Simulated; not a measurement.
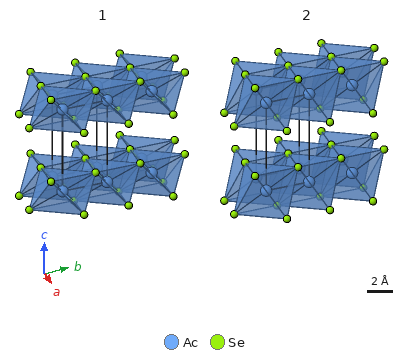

Two geometries of solid AcSe$_{2}$ (built on the CdI2 type) (coarse preliminary run), drawn at one scale. One is the start of a relaxation, the other its converged end. The picture is a polyhedral view of the cell of the calculation, repeated 1 × 2 × 1 with one cell outlined, seen slightly off an axis.

Theory: DFT PBE, scalar-relativistic, plane waves, PAW. (plane-wave cutoff 600 eV; k-point mesh 6 × 6 × 4; occupations gaussian; smearing width 0.05 eV; no spin polarisation; cell relaxed at fixed volume; force threshold 0.04 eV/Å; at most 40 steps)

Which one is relaxed?

Answer. Structure 1 is the relaxed one. The largest moves relative to the cell, 0.29 Å, are those of Se atoms. Ac stays in place. The drawn cell changes at constant volume: a = b 4.600 → 4.770 Å (+3.7 %), c 7.420 → 6.899 Å (−7.0 %). Near-neighbour distances that change, for instance: Ac–Se 3.248 → 3.113 Å. Bond angles that change, for instance: Se–Ac–Se 90.2° → 100.0°, Ac–Se–Ac 90.2° → 100.0°, Se–Ac–Se 89.8° → 80.0°. The space group stays P-3m1 (No. 164). The energy falls by 121 meV per atom in 4 accepted moves (5 points after the start). Largest force component: 1 eV/Å at the start, 0.0096 eV/Å at the end. Pressure: −3.39 GPa at the start and −0.48 GPa at the end. At 1 point the geometry stayed and the basis and grid were re-selected for the new cell (energy shift of less than 0.05 meV per atom at most each time).

Cost: the PBE fixed-volume relaxation behind this (3 atoms in its input) took 47 s of wall time on 2 threads (processor not recorded). The program was a development build.
